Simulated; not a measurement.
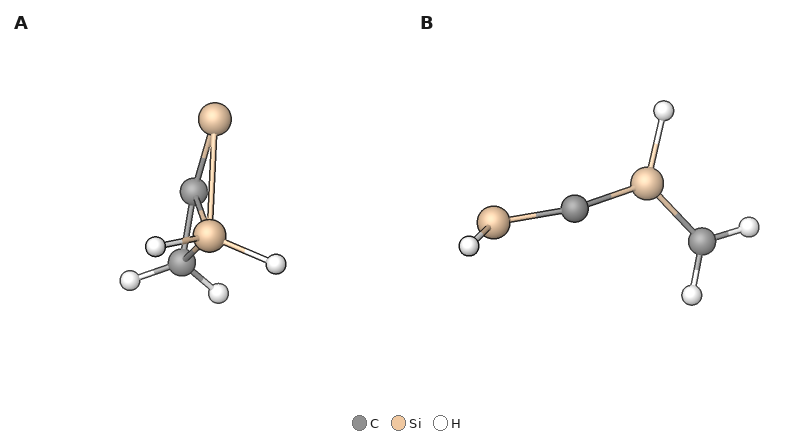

2 stationary structures of one formula. Geometries: PBE0-D4/def2-TZVP. Electronic energies: r2SCAN-D4/def2-TZVPP, without zero-point energy. No frequency run is at hand to confirm each as a minimum. Each is one conformer, not always the lowest.

**Which structure is the most stable?**

A is lowest (Cs); B lies 54.3 kcal/mol above it (C1).

Give E(B) − E(A) in kcal/mol at these levels too: r2SCAN-D4/def2-TZVPP; PBE-D4/def2-TZVPP; PBE0-D4/def2-TZVPP; RHF-CCSD(T) (frozen core)/def2-TZVPP; B3LYP-D4/def2-TZVPP; PBE0-D4/def2-TZVP; ωB97M-V/def2-TZVPP.

| level | E(B) − E(A) (kcal/mol) |
| --- | --- |
| r2SCAN-D4/def2-TZVPP | +54.3 |
| PBE-D4/def2-TZVPP | +52.9 |
| PBE0-D4/def2-TZVPP | +60.7 |
| RHF-CCSD(T) (frozen core)/def2-TZVPP | +52.0 |
| B3LYP-D4/def2-TZVPP | +50.4 |
| PBE0-D4/def2-TZVP | +60.8 |
| ωB97M-V/def2-TZVPP | +62.6 |

Timing: 14 timed runs behind this (inputs of 8 atoms) took 2.6 to 99 s of wall time each (median 5.8 s), on 2 threads of Arm Neoverse V2. The hosts were shared with other jobs. The program was a development build.
